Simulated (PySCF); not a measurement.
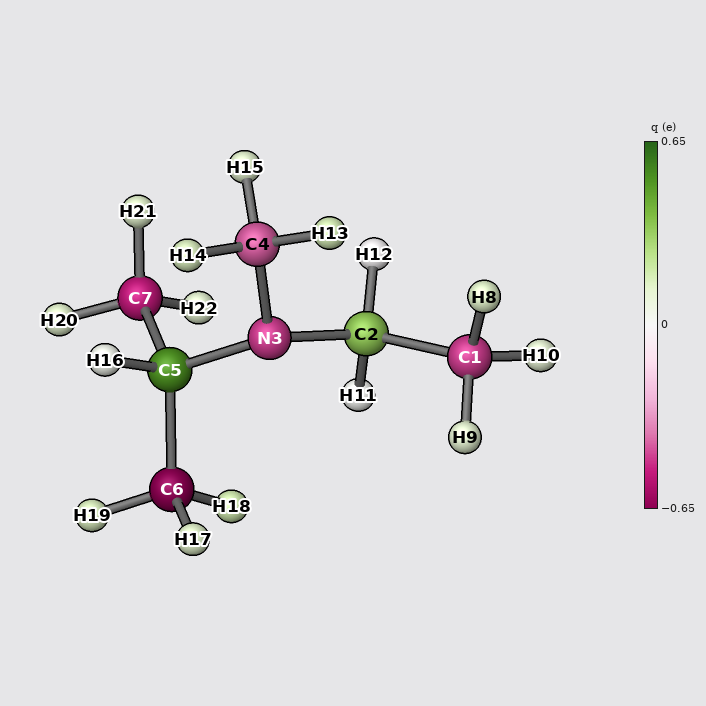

Atoms are coloured by their ESP-fitted charges. The geometry was computed by an optimisation with PBE0-D3(BJ)/def2-SVP. No frequency run is at hand to confirm it as a minimum. Method: PBE0/pcSseg-1 in chloroform (IEF-PCM) (PySCF 2.14.0).

List the ESP-fitted charges.

| atom | value (e) |
| --- | --- |
| C1 | −0.47 |
| C2 | 0.35 |
| N3 | −0.47 |
| C4 | −0.43 |
| C5 | 0.52 |
| C6 | −0.65 |
| C7 | −0.53 |
| H8 | 0.13 |
| H9 | 0.11 |
| H10 | 0.10 |
| H11 | 0.01 |
| H12 | −0.01 |
| H13 | 0.17 |
| H14 | 0.15 |
| H15 | 0.12 |
| H16 | 0.03 |
| H17 | 0.14 |
| H18 | 0.18 |
| H19 | 0.16 |
| H20 | 0.13 |
| H21 | 0.13 |
| H22 | 0.11 |

The PBE0/pcSseg-1 NMR shielding run behind this (22 atoms in its input) needed 29 s (wall time) on one thread of AMD EPYC 7B13, with a peak memory of 1.1 GiB. The host was shared, so the time is rough.
